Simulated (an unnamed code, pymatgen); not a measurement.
# What does Sc₂TiSiPb look like in a diffractometer?

Space group I4mm (no. 107), a = 4.3852 Å, c = 12.7087 Å.

```csv
site,atom,x,y,z
2a,Pb,0,0,0.0646
2a,Ti,1/2,1/2,0.0667
4b,Sc,1/2,0,0.2519
2a,Si,0,0,0.3725
```

The structure is made up (other elements in a known structure type) and was relaxed with DFT (r2SCAN) in that symmetry; it need not be stable.

Give the powder pattern for Cu Kα1 X-rays, λ = 1.54056 Å, 2θ from 0° to 65° (lines of intensity 2 or more; no thermal factor).

```csv
2θ (°),d (Å),I,hkl
13.925,6.3543,54.1,002
21.418,4.1453,61.1,101
28.062,3.1772,25.9,004
28.767,3.1008,25.7,110
29.289,3.0468,45.1,103
32.092,2.7867,100.0,112
40.622,2.2191,44.9,114
41.009,2.1990,9.7,105
41.135,2.1926,36.9,200
42.651,2.1181,13.7,006
43.633,2.0727,14.3,202
46.835,1.9382,17.7,211
50.535,1.8046,20.4,204
51.294,1.7797,20.2,213
52.260,1.7490,13.4,116
54.671,1.6774,7.7,107
59.485,1.5527,7.0,215
59.581,1.5504,12.0,220
60.748,1.5234,18.7,206
61.515,1.5062,5.3,222
64.070,1.4522,3.7,301
```

The strongest lines are 112 at 32.09°, 101 at 21.42° and 002 at 13.93°. Calculated with pymatgen: kinematic powder X-ray diffraction, neutral independent atoms without anomalous dispersion, Lorentz-polarisation factor of an unpolarised beam without monochromator.

Intensity goes as |F|² × multiplicity × Lorentz-polarisation factor, with F = Σ f exp(−B s²) × Σ exp 2πi(hx + ky + lz) over the elements, s = sin θ/λ (f in electrons):

| hkl | s (Å⁻¹) | Pb: f·T × phase sum | Ti: f·T × phase sum | Sc: f·T × phase sum | Si: f·T × phase sum | abs F | m | LP | I |
| --- | --- | --- | --- | --- | --- | --- | --- | --- | --- |
| 112 | 0.179 | 71.25 × (1.38+1.45i) | 16.69 × (1.34+1.49i) | 15.75 × (4.00+0.09i) | 10.10 × (-0.06-2.00i) | 213.1 | 8 | 23.4 | 100.0 |
| 202 | 0.241 | 66.22 × (1.38+1.45i) | 14.78 × (1.34+1.49i) | 13.93 × (-4.00-0.09i) | 8.98 × (-0.06-2.00i) | 112.9 | 8 | 11.9 | 14.3 |
| 200 | 0.228 | 67.28 × (2.00) | 15.18 × (2.00) | 14.30 × (4.00) | 9.19 × (2.00) | 240.5 | 4 | 13.6 | 36.9 |

For 112, |F| is 82 % of what all atoms in phase would give; for 202 it is 48 %.

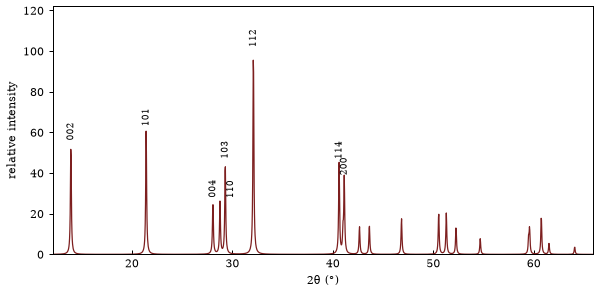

The lines, drawn with a common width; the strongest carry their indices.

Q: Which lines appear with neutrons of λ = 1.1545 Å between 0° and 50°, and how strong are they (the 25 strongest lines; no thermal factor)?

```
2θ (°)   d (Å)      I  hkl
10.424  6.3543   65.7  002
16.009  4.1453   38.6  101
20.936  3.1772   18.4  004
21.458  3.1008   15.7  110
21.843  3.0468   40.1  103
23.910  2.7867  100.0  112
30.155  2.2191   67.2  114
30.437  2.1990    6.0  105
30.529  2.1926   46.1  200
31.630  2.1181   15.3  006
32.342  2.0727   29.0  202
34.655  1.9382   17.5  211
37.311  1.8046   24.6  204
37.854  1.7797   28.4  213
38.543  1.7490   25.9  116
40.257  1.6774   11.2  107
42.615  1.5886    5.3  008
43.651  1.5527    6.3  215
43.718  1.5504   24.0  220
44.534  1.5234   33.0  206
45.070  1.5062   15.9  222
48.194  1.4138   23.7  118
48.949  1.3933   15.3  224
49.199  1.3867    6.8  310
49.386  1.3818    8.9  303
```

The strongest lines are 112 at 23.91°, 114 at 30.16° and 002 at 10.42°. Calculated with pymatgen: kinematic powder neutron diffraction, constant wavelength, bound coherent scattering lengths of natural elements, Lorentz factor 1/(sin² θ cos θ), nuclear scattering alone.

Intensity goes as |F|² × multiplicity × Lorentz factor, with F = Σ b exp(−B s²) × Σ exp 2πi(hx + ky + lz) over the elements, s = sin θ/λ (b in fm):

| hkl | s (Å⁻¹) | Pb: b·T × phase sum | Ti: b·T × phase sum | Sc: b·T × phase sum | Si: b·T × phase sum | abs F | m | L | I |
| --- | --- | --- | --- | --- | --- | --- | --- | --- | --- |
| 112 | 0.179 | 9.40 × (1.38+1.45i) | -3.44 × (1.34+1.49i) | 12.29 × (4.00+0.09i) | 4.15 × (-0.06-2.00i) | 57.2 | 8 | 23.8 | 100.0 |
| 002 | 0.079 | 9.40 × (1.38+1.45i) | -3.44 × (1.34+1.49i) | 12.29 × (-4.00-0.09i) | 4.15 × (-0.06-2.00i) | 41.1 | 2 | 121.7 | 65.7 |
| 204 | 0.277 | 9.40 × (-0.11+2.00i) | -3.44 × (-0.21+1.99i) | 12.29 × (4.00+0.19i) | 4.15 × (-2.00+0.12i) | 43.1 | 8 | 10.3 | 24.6 |

For 112, |F| is 69 % of what all atoms in phase would give; for 002 it is 49 %.

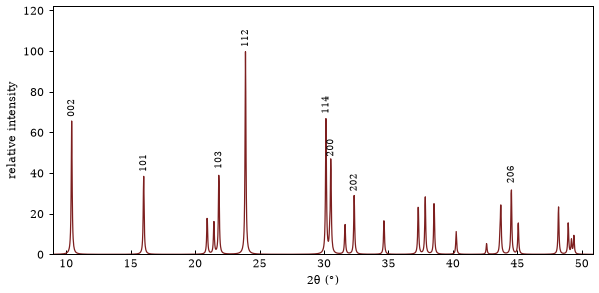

The lines, drawn with a common width; the strongest carry their indices.

Scattering powers: Pb Z = 82, b = 9.405 fm, Ti Z = 22, b = -3.438 fm, Sc Z = 21, b = 12.29 fm and Si Z = 14, b = 4.1491 fm. Ti scatters neutrons with a negative length.

Wall times of the underlying runs (Sc2TiSiPb), all on 4 threads of Arm Neoverse V2, shared host:

| program | run | level | atoms | k-mesh | cutoff | wall time |
| --- | --- | --- | --- | --- | --- | --- |
| pymatgen | X-ray powder pattern | – | – | – | – | 1.2 s |
| pymatgen | neutron powder pattern | – | – | – | – | 1.1 s |
| unnamed code | cell relaxation | r2SCAN | 5 | 8×8×8 | 500 eV | 2.5 min |

[Logs are printed without paths, hosts, clocks, repeated set-up lines and the standing remarks that a program may print on its own settings, such as how far it seeks lower states.]

[A formula made up here can match a known compound.]
